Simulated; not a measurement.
# Where La sits on Pd(100)

La atoms on one face of a Pd(100) slab of four planes, one for every nine atoms of the outermost plane. The atoms were relaxed with PBE. Deeper planes are drawn paler.

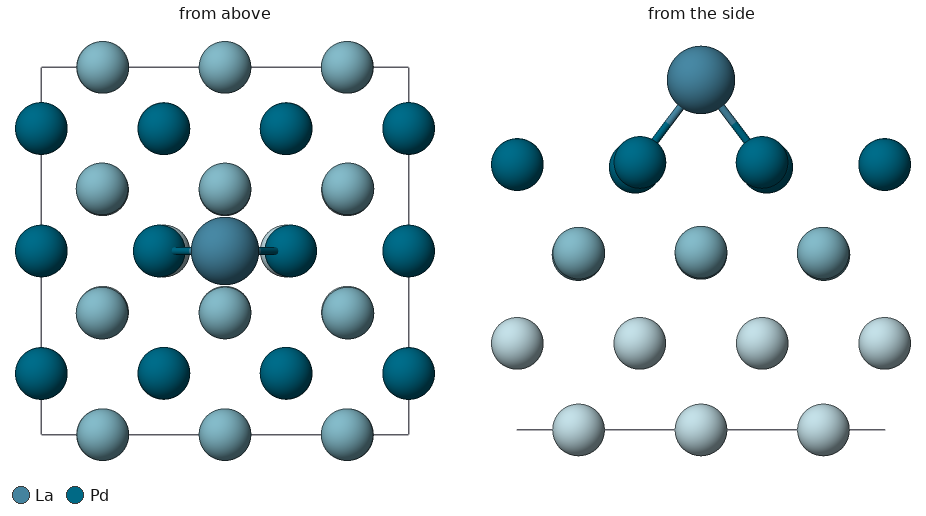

Each La sits on a bridge between two atoms, 1.89 Å above the outermost plane of Pd, with La–Pd distances of 2.45 Å. Whether another site would be lower in energy isn't told by this run.

Cost of the run (relaxation of atoms, PBE, LaPd36, 37 atoms, k-mesh 4×4×1, cutoff 420 eV): 59 min of wall time on 4 threads of Arm Neoverse V1, shared host.
